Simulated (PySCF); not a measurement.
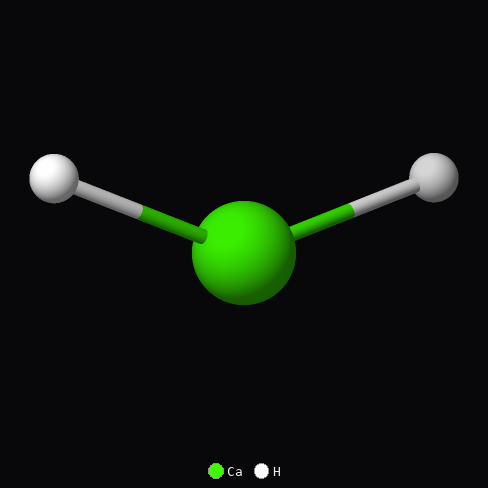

Rendered structure (ball-and-stick style). Every bond is drawn as one stick, whatever its order.

The geometry was computed by an optimisation with PBE0/def2-TZVP.

> Count the atoms of each element.

CaH₂, 3 atoms: 1 calcium and 2 hydrogen.

> How many bonds of each kind are drawn?

2 Ca–H. Sticks follow a distance rule.

Time and hardware: the calculation behind this (3 atoms in its input) took 2.7 s on 4 threads (processor not recorded).
